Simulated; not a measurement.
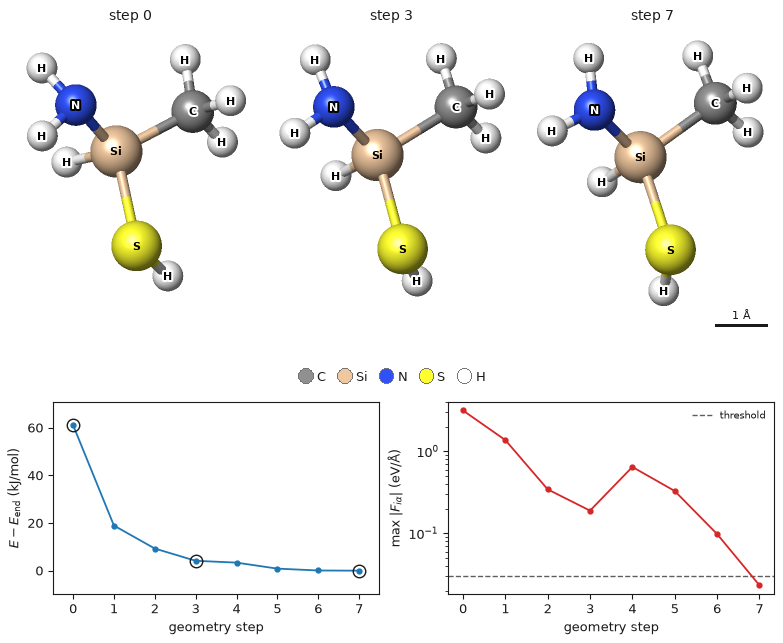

Frames of a relaxation of CH7NSSi (coarse preliminary run), marked on the history of the run. A ball-and-stick model, seen at a tilt.

The start comes from a force field.

The calculation used RKS PBE-D4/def2-SVP.

Input file:
```yaml
crystal:
  periodic: [false, false, false]
  atoms:
    - {symbol: C, position_ang: [-1.000400, 0.948700, -0.304000]}
    - {symbol: Si, position_ang: [0.085400, -0.347000, 0.208200]}
    - {symbol: N, position_ang: [1.552200, 0.243500, 0.729400]}
    - {symbol: S, position_ang: [0.628300, -1.617800, -1.424600]}
    - {symbol: H, position_ang: [-2.000800, 0.584200, -0.689400]}
    - {symbol: H, position_ang: [-1.272700, 1.690500, 0.510300]}
    - {symbol: H, position_ang: [-0.597100, 1.596200, -1.122700]}
    - {symbol: H, position_ang: [-0.423300, -1.134600, 1.307700]}
    - {symbol: H, position_ang: [1.534200, 0.498600, 1.771500]}
    - {symbol: H, position_ang: [2.271300, -0.507000, 0.696400]}
    - {symbol: H, position_ang: [-0.711900, -2.012300, -1.662200]}
basis:
  gaussian: {orbitals: def2-SVP}
hamiltonian: {xc: pbe, dispersion: d4}
relax: {f_tol: 0.03, max_steps: 200}
```

Launched with:
```bash
dft run in.yaml --threads 4 --pin off --events-out ev --progress --plain --max-ram 10444MiB
```

> Describe the path.

The energy falls by 61.1 kJ/mol in 7 geometry steps. The largest force component goes from 3.1 to 0.023 eV/Å. The atom that moves furthest after the best rigid fit is H9 (0.60 Å). Largest moves by element: H 0.60 Å, S 0.24 Å, C 0.16 Å, Si 0.12 Å, N 0.12 Å. Among the contacts that change: C1–Si2 1.766 → 1.880 Å, Si2–N3 1.665 → 1.738 Å, Si2–H8 1.445 → 1.514 Å, S4–H11 1.417 → 1.362 Å. Among the angles between lasting bonds that change: N3–Si2–H8 105.4° → 117.4°, Si2–N3–H10 110.1° → 120.0°, H9–N3–H10 102.4° → 111.1°. Among other motions, groups turn about Si2–S4 by about 40°. Cost: 9 s on 4 threads of Arm Neoverse V2 (shared host). From step 0 to 3: H atoms move most (0.36 Å), energy −57.0 kJ/mol. From step 3 to 7: H11 moves most (0.35 Å), energy −4.15 kJ/mol.
